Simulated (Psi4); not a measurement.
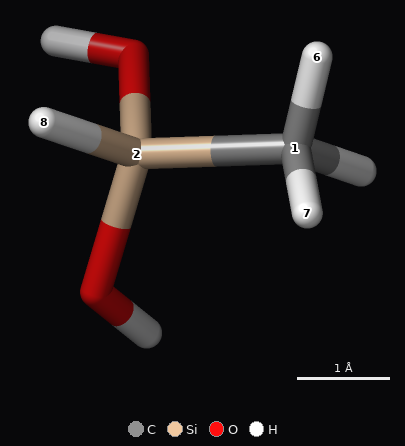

**Figure 1.** The structure as given in the input (stick view, seen at a tilt; atoms are numbered from 1 in the order of the input).

Excited-state calculation, with input and output: CH$_{6}$O$_{2}$Si

System: CH$_{6}$O$_{2}$Si.
Method: TDHF/6-31G*, RHF (Psi4 1.11).

The geometry comes from this level: PBE0-D4/def2-TZVP.

### Input file (calc.in)
```python
memory 1.6 GB

molecule molecule1 {
  C     -2.44341588     0.65724675    -0.27665590
  Si     0.97793327     0.34015070     0.39079536
  O      1.22907787    -2.18452340     2.19359409
  O      2.69285973     0.11054898    -2.19510587
  H     -3.17681859    -1.03897142    -1.20110992
  H     -3.50241840     0.92426505     1.47549816
  H     -2.80510946     2.27485231    -1.50686761
  H      2.05715586     2.58873582     1.67184070
  H      2.87521830    -2.58306664     2.83421124
  H      2.25274251    -1.18599212    -3.38053106
  units bohr
  symmetry c1
}

set {
  basis 6-31G*
  puream true
  scf_type pk
  save_jk true
}

from psi4.driver.procrouting.response.scf_response import tdscf_excitations
E, wfn = energy('hf', return_wfn=True)
states = tdscf_excitations(wfn, states=5, tda=False)
```

Hardware: 1 thread of Intel Xeon (Granite Rapids), 64 GiB of memory available, shared host.

Launched with:
```bash
psi4 -n 1 calc.in calc.out
```

### Log
```
Psi4 1.11 release

   => Loading Basis Set <=

    Name: 6-31G*
    Role: ORBITAL
    Keyword: BASIS

         ---------------------------------------------------------
                                   SCF
                              RHF Reference
                        1 Threads,   1525 MiB Core
         ---------------------------------------------------------

  ==> Geometry <==

    Molecular point group: c1
    Full point group: C1

    Geometry (in Bohr), charge = 0, multiplicity = 1:

       Center              X                  Y                   Z               Mass
    ------------   -----------------  -----------------  -----------------  -----------------
         C           -3.192674124998     0.846729114626    -0.372554510999    12.000000000000
         SI           0.228675025002     0.529633064626     0.294896749001    27.976926534650
         O            0.479819625002    -1.995041035374     2.097695479001    15.994914619570
         O            1.943601485002     0.300031344626    -2.291004480999    15.994914619570
         H           -3.926076834998    -0.849489055374    -1.297008530999     1.007825032230
         H           -4.251676644998     1.113747414626     1.379599549001     1.007825032230
         H           -3.554367704998     2.464334674626    -1.602766220999     1.007825032230
         H            1.307897615002     2.778218184626     1.575942089001     1.007825032230
         H            2.125960055002    -2.393584275374     2.738312629001     1.007825032230
         H            1.503484265002    -0.996509755374    -3.476429670999     1.007825032230

  Running in c1 symmetry.

  Rotational constants: A =      0.21928  B =      0.20007  C =      0.12221 [cm^-1]
  Rotational constants: A =   6573.89923  B =   5997.90954  C =   3663.74784 [MHz]
  Nuclear repulsion =  183.964371712465692

  Charge       = 0
  Multiplicity = 1
  Electrons    = 42
  Nalpha       = 21
  Nbeta        = 21

  ==> Algorithm <==

  SCF Algorithm Type is PK.
  DIIS enabled.
  MOM disabled.
  Fractional occupation disabled.
  Guess Type is SAD.
  Energy threshold   = 1.00e-06
  Density threshold  = 1.00e-06
  Integral threshold = 1.00e-12

  ==> Primary Basis <==

  Basis Set: 6-31G*
    Blend: 6-31G*
    Number of shells: 38
    Number of basis functions: 72
    Number of Cartesian functions: 76
    Spherical Harmonics?: true
    Max angular momentum: 2

  ==> Integral Setup <==

  Using in-core PK algorithm.
   Calculation information:
      Number of atoms:                  10
      Number of AO shells:              38
      Number of primitives:             96
      Number of atomic orbitals:        76
      Number of basis functions:        72

      Integral cutoff                 1.00e-12
      Number of threads:                 1

  Performing in-core PK
  Using 6909012 doubles for integral storage.
  We computed 261399 shell quartets total.
  Whereas there are 274911 unique shell quartets.

  ==> DiskJK: Disk-Based J/K Matrices <==

    J tasked:                  Yes
    K tasked:                  Yes
    wK tasked:                  No
    Memory [MiB]:             1144
    Schwarz Cutoff:          1E-12

  Minimum eigenvalue in the overlap matrix is 2.0502871378E-02.
  Reciprocal condition number of the overlap matrix is 4.3120296068E-03.
    Using symmetric orthogonalization.

  ==> Pre-Iterations <==

  SCF Guess: Superposition of Atomic Densities via on-the-fly atomic UHF (no occupation information).

   -------------------------
    Irrep   Nso     Nmo
   -------------------------
     A         72      72
   -------------------------
    Total      72      72
   -------------------------

  ==> Iterations <==

                        Total Energy        Delta E     RMS |[F,P]|

   @RHF iter SAD:  -479.05228935568942   -4.79052e+02   0.00000e+00
   @RHF iter   1:  -479.92317649540928   -8.70887e-01   8.44684e-03 DIIS/ADIIS
   @RHF iter   2:  -480.05151047688668   -1.28334e-01   4.74141e-03 DIIS/ADIIS
   @RHF iter   3:  -480.09420311703059   -4.26926e-02   6.14262e-04 DIIS/ADIIS
   @RHF iter   4:  -480.09556016648150   -1.35705e-03   1.77497e-04 DIIS/ADIIS
   @RHF iter   5:  -480.09568002478665   -1.19858e-04   3.75919e-05 DIIS
   @RHF iter   6:  -480.09568649091028   -6.46612e-06   7.67384e-06 DIIS
   @RHF iter   7:  -480.09568688711693   -3.96207e-07   1.72310e-06 DIIS
   @RHF iter   8:  -480.09568690826649   -2.11496e-08   5.44490e-07 DIIS
  Energy and wave function converged.

  ==> Post-Iterations <==

    Orbital Energies [Eh]
    ---------------------

    Doubly Occupied:

       1A    -68.795166     2A    -20.555985     3A    -20.555393
       4A    -11.199244     5A     -6.147488     6A     -4.254913
       7A     -4.253993     8A     -4.253213     9A     -1.347787
      10A     -1.325807    11A     -0.946797    12A     -0.752631
      13A     -0.703779    14A     -0.590716    15A     -0.583394
      16A     -0.564459    17A     -0.544639    18A     -0.540454
      19A     -0.492372    20A     -0.490429    21A     -0.439391

    Virtual:

      22A      0.184864    23A      0.196185    24A      0.215903
      25A      0.263790    26A      0.292022    27A      0.298725
      28A      0.317220    29A      0.331047    30A      0.368902
      31A      0.415401    32A      0.494103    33A      0.546364
      34A      0.567563    35A      0.715757    36A      0.759894
      37A      0.772843    38A      0.929047    39A      0.953542
      40A      0.965421    41A      1.097669    42A      1.114905
      43A      1.159304    44A      1.161055    45A      1.209577
      46A      1.230521    47A      1.261913    48A      1.289233
      49A      1.319683    50A      1.329906    51A      1.401834
      52A      1.427925    53A      1.445324    54A      1.533181
      55A      1.546864    56A      1.725159    57A      1.871398
      58A      1.977274    59A      2.004625    60A      2.053358
      61A      2.059064    62A      2.121622    63A      2.194398
      64A      2.251026    65A      2.404351    66A      2.522370
      67A      2.599590    68A      2.618956    69A      2.774594
      70A      2.784329    71A      2.944880    72A      3.013096

    Final Occupation by Irrep:
              A
    DOCC [    21 ]
    NA   [    21 ]
    NB   [    21 ]

  @RHF Final Energy:  -480.09568690826649

   => Energetics <=

    Nuclear Repulsion Energy =            183.9643717124656916
    One-Electron Energy =               -1029.4439702670563292
    Two-Electron Energy =                 365.3839116463241794
    Total Energy =                       -480.0956869082664866

Computation Completed

Properties will be evaluated at   0.000000,   0.000000,   0.000000 [a0]

Properties computed using the SCF density matrix

 Multipole Moments:

 ------------------------------------------------------------------------------------
     Multipole            Electronic (a.u.)      Nuclear  (a.u.)        Total (a.u.)
 ------------------------------------------------------------------------------------

 L = 1.  Multiply by 2.5417464519 to convert [e a0] to [Debye]
 Dipole X            :          3.3489712           -3.3620048           -0.0130336
 Dipole Y            :         -1.3905749            1.0518773           -0.3386977
 Dipole Z            :          0.1715730           -0.3355948           -0.1640218
 Magnitude           :                                                    0.3765490

 ------------------------------------------------------------------------------------

	total time  =          1 seconds =       0.02 minutes

******************************************************************************************
**********                               WARNING                                **********
**********       The names of excited state variables changed between 1.5       **********
**********     and 1.6. For a quick solution, remove the symmetry specifier     **********
**********   from the variable name. For full details, see 'Notes on Psivars'   **********
**********                        in the documentation.                         **********
******************************************************************************************

         ---------------------------------------------------------
                         TDSCF excitation energies
         ---------------------------------------------------------

  ==> Options <==

     Residual threshold  : 1.0000e-04
     Initial guess       : denominators
     Reference           : RHF
     Solver type         : RPA (Hamiltonian)

  ==> Requested Excitations <==

      5 singlet states with A symmetry

  ==> Seeking the lowest 5 singlet states with A symmetry

                        Generalized Hamiltonian Solver

  ==> Options <==

    Max number of iterations        = 60
    Eigenvector tolerance           = 1.0000e-04
    Max number of expansion vectors = 1000

  => Iterations <=
                              Max[D[value]]     Max[|R|]   # vectors
  HamiltonianSolver iter   1:   4.38205e-01  2.14519e-01     20
  HamiltonianSolver iter   2:   2.69320e-02  9.16559e-02     30
  HamiltonianSolver iter   3:   3.36812e-03  4.81532e-02     40
  HamiltonianSolver iter   4:   1.08229e-03  2.53348e-02     50
  HamiltonianSolver iter   5:   2.61194e-04  1.36843e-02     60
  HamiltonianSolver iter   6:   7.67562e-05  7.68127e-03     70
  HamiltonianSolver iter   7:   1.07053e-05  2.48730e-03     80
  HamiltonianSolver iter   8:   7.59988e-07  7.23011e-04     90
  HamiltonianSolver iter   9:   5.33269e-08  2.13177e-04    100
  HamiltonianSolver iter  10:   5.07611e-09  9.15907e-05    102      Converged

******************************************************************************************
**********                               WARNING                                **********
**********  Length-gauge rotatory strengths are **NOT** gauge-origin invariant  **********
******************************************************************************************

                                    Excitation Energy         Total Energy        Oscillator Strength             Rotatory Strength
     #   Sym: GS->ES (Trans)        au              eV              au          au (length)    au (velocity)    au (length)    au (velocity)
    ---- -------------------- --------------- --------------- --------------- --------------- --------------- --------------- ---------------
     1        A->A (1 A)       0.36792         10.01159       -479.72777       0.0134          0.0334          0.0064          0.0104
     2        A->A (1 A)       0.37558         10.21994       -479.72011       0.0550          0.0905          0.1758          0.2346
     3        A->A (1 A)       0.39637         10.78574       -479.69932       0.0227          0.0335         -0.2122         -0.2595
     4        A->A (1 A)       0.40026         10.89160       -479.69543       0.0176          0.0191         -0.0062         -0.0323
     5        A->A (1 A)       0.41497         11.29203       -479.68071       0.2743          0.2890         -0.0359         -0.0304

Contributing excitations and de-excitations
Only contributions with abs(coeff) > 1.00e-01 will be printed:

Excited State    1 (1 A):   0.36792 au   123.84 nm f = 0.0134
  Sums of squares: Xssq =  1.001270e+00; Yssq =  1.269908e-03; Xssq - Yssq =  1.000000e+00
     15a  ->  22a    -0.121125 ( 1.467%)
     16a  ->  22a    -0.129963 ( 1.689%)
     16a  ->  23a    -0.180976 ( 3.275%)
     17a  ->  23a    -0.116985 ( 1.369%)
     19a  ->  22a     0.584594 (34.175%)
     19a  ->  29a    -0.107606 ( 1.158%)
     20a  ->  23a    -0.395443 (15.638%)
     20a  ->  25a     0.130084 ( 1.692%)
     21a  ->  22a    -0.520578 (27.100%)

Excited State    2 (1 A):   0.37558 au   121.32 nm f = 0.0550
  Sums of squares: Xssq =  1.001522e+00; Yssq =  1.522169e-03; Xssq - Yssq =  1.000000e+00
     16a  ->  22a    -0.202934 ( 4.118%)
     16a  ->  23a    -0.125193 ( 1.567%)
     17a  ->  22a    -0.176058 ( 3.100%)
     18a  ->  22a     0.167569 ( 2.808%)
     19a  ->  22a    -0.103591 ( 1.073%)
     19a  ->  23a     0.366595 (13.439%)
     19a  ->  25a    -0.185937 ( 3.457%)
     19a  ->  28a    -0.138081 ( 1.907%)
     20a  ->  22a    -0.549727 (30.220%)
     20a  ->  24a    -0.100710 ( 1.014%)
     21a  ->  23a    -0.492452 (24.251%)

Excited State    3 (1 A):   0.39637 au   114.95 nm f = 0.0227
  Sums of squares: Xssq =  1.000966e+00; Yssq =  9.662902e-04; Xssq - Yssq =  1.000000e+00
     14a  ->  23a    -0.131746 ( 1.736%)
     15a  ->  23a    -0.155115 ( 2.406%)
     16a  ->  22a    -0.137510 ( 1.891%)
     16a  ->  23a     0.125317 ( 1.570%)
     17a  ->  22a    -0.120290 ( 1.447%)
     18a  ->  22a    -0.161351 ( 2.603%)
     18a  ->  23a    -0.113017 ( 1.277%)
     19a  ->  22a    -0.516208 (26.647%)
     19a  ->  29a     0.102222 ( 1.045%)
     21a  ->  22a    -0.633288 (40.105%)
     21a  ->  24a     0.258955 ( 6.706%)
     21a  ->  26a    -0.118840 ( 1.412%)
     21a  ->  27a    -0.111804 ( 1.250%)

Excited State    4 (1 A):   0.40026 au   113.83 nm f = 0.0176
  Sums of squares: Xssq =  1.001040e+00; Yssq =  1.040300e-03; Xssq - Yssq =  1.000000e+00
     14a  ->  22a     0.124194 ( 1.542%)
     15a  ->  22a     0.176504 ( 3.115%)
     16a  ->  22a    -0.187489 ( 3.515%)
     18a  ->  22a     0.116437 ( 1.356%)
     19a  ->  23a     0.524251 (27.484%)
     19a  ->  25a    -0.153543 ( 2.358%)
     19a  ->  28a    -0.106664 ( 1.138%)
     21a  ->  23a     0.667855 (44.603%)
     21a  ->  25a     0.161867 ( 2.620%)
     21a  ->  28a     0.139920 ( 1.958%)

Excited State    5 (1 A):   0.41497 au   109.80 nm f = 0.2743
  Sums of squares: Xssq =  1.000969e+00; Yssq =  9.688228e-04; Xssq - Yssq =  1.000000e+00
     19a  ->  22a    -0.186471 ( 3.477%)
     19a  ->  23a    -0.107919 ( 1.165%)
     20a  ->  22a    -0.103009 ( 1.061%)
     20a  ->  23a    -0.194347 ( 3.777%)
     21a  ->  24a    -0.880735 (77.569%)

******************************************************************************************
**********                               WARNING                                **********
**********       The names of excited state variables changed between 1.5       **********
**********     and 1.6. For a quick solution, remove the symmetry specifier     **********
**********   from the variable name. For full details, see 'Notes on Psivars'   **********
**********                        in the documentation.                         **********
******************************************************************************************

    Psi4 run time: 0:00:04.30
```

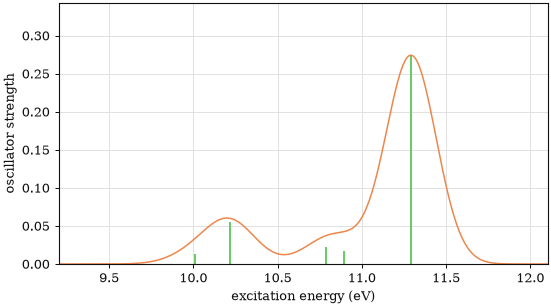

**Figure 2.** Computed excitations as sticks (degenerate states added up, dark ones marked on the axis), with a Gaussian envelope of 0.35 eV full width at half maximum, scaled to the tallest. Of the 5 states the lowest lies at 10.01 eV (f = 0.013); the strongest line is at 11.29 eV, or 110 nm (f = 0.274).

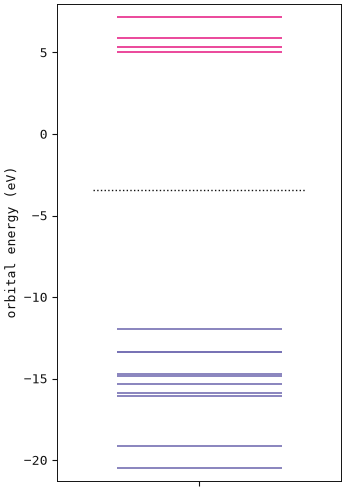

**Figure 3.** Orbital energies near the frontier; the dotted line parts filled from empty levels, and levels within 0.02 eV of each other stand side by side. Highest filled −11.96 eV, lowest empty 5.03 eV, 16.99 eV apart.

### Key numbers

```json
{"quantity": "outcome", "value": "converged"}
{"quantity": "total energy", "value": "−480.095687 hartree"}
{"quantity": "basis functions", "value": "72"}
{"quantity": "HOMO", "value": "−11.96 eV"}
{"quantity": "LUMO", "value": "5.03 eV"}
{"quantity": "dipole moment", "value": "0.96 D"}
{"quantity": "lowest excitation", "value": "10.01 eV"}
{"quantity": "wall time", "value": "5.4 s"}
{"quantity": "peak memory", "value": "0.25 GiB"}
```
